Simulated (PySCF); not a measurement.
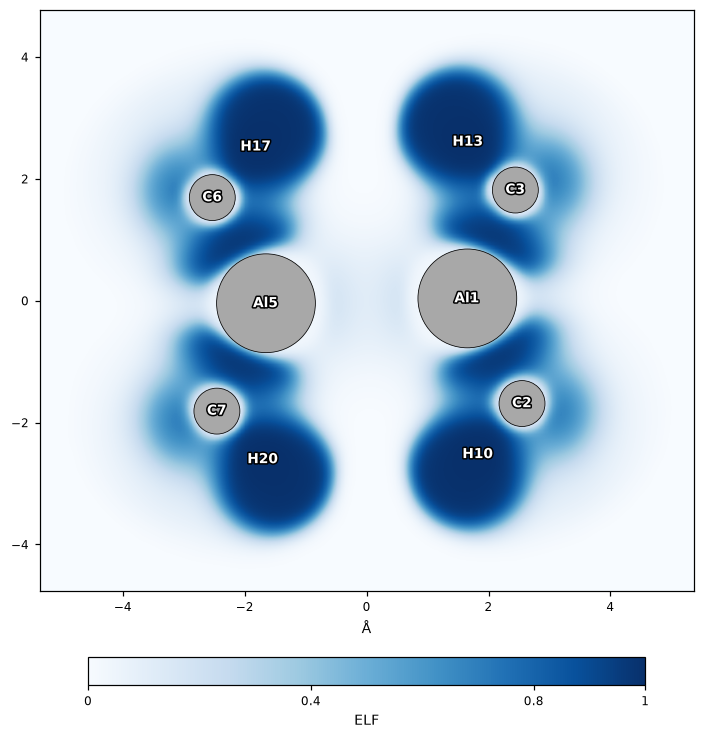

*C₄H₁₂Al₂Cl₂ ((Me2Al-mu-Cl)2). Electron localisation function on the plane of atoms Al5, C6 and H17. Grey discs cover the atomic cores.*

Geometry: PBE0-D3(BJ)/def2-SVP.

Level of theory: PBE0/pcSseg-1 Al:pcSseg-2, SCF density, gas phase, non-relativistic in PySCF 2.14.0.

```yaml
atoms:
  - { symbol: Al, position_ang: [-0.1358, 1.5305, 0.6183] }
  - { symbol: C, position_ang: [-1.7177, 2.5343, 0.0958] }
  - { symbol: C, position_ang: [1.3189, 2.0786, 1.7874] }
  - { symbol: Cl, position_ang: [0.8052, 0.5936, -1.2970] }
  - { symbol: Al, position_ang: [0.1201, -1.5258, -0.6152] }
  - { symbol: C, position_ang: [1.7070, -2.5158, -0.0821] }
  - { symbol: C, position_ang: [-1.3308, -2.0949, -1.7789] }
  - { symbol: Cl, position_ang: [-0.8349, -0.5828, 1.2906] }
  - { symbol: H, position_ang: [-2.3287, 2.7933, 0.9769] }
  - { symbol: H, position_ang: [-2.3576, 1.9626, -0.5949] }
  - { symbol: H, position_ang: [-1.4491, 3.4799, -0.4038] }
  - { symbol: H, position_ang: [0.9469, 2.3304, 2.7946] }
  - { symbol: H, position_ang: [2.0731, 1.2838, 1.8996] }
  - { symbol: H, position_ang: [1.8320, 2.9723, 1.3951] }
  - { symbol: H, position_ang: [2.3155, -2.7855, -0.9616] }
  - { symbol: H, position_ang: [1.4396, -3.4552, 0.4298] }
  - { symbol: H, position_ang: [2.3475, -1.9344, 0.5998] }
  - { symbol: H, position_ang: [-0.9567, -2.3869, -2.7741] }
  - { symbol: H, position_ang: [-1.8569, -2.9680, -1.3579] }
  - { symbol: H, position_ang: [-2.0753, -1.2959, -1.9230] }
```

> Describe what can be read from this map.

Atoms in the plane: Al, C and H. C–Al (1.94 Å): the ELF peaks at about 0.95 between the atoms: a shared but strongly polarised pair. C–H (1.10 Å): the ELF climbs to about 1 towards the hydrogen, as it does in any bond to H (an ordinary covalent bond to hydrogen).

Time and hardware: the PBE0/pcSseg-1 Al:pcSseg-2 NMR shielding run behind this (20 atoms in its input) took 31 s of wall time on 2 threads of AMD EPYC 9R45, with a peak memory of 2.2 GiB. The host was shared, so the time is rough.
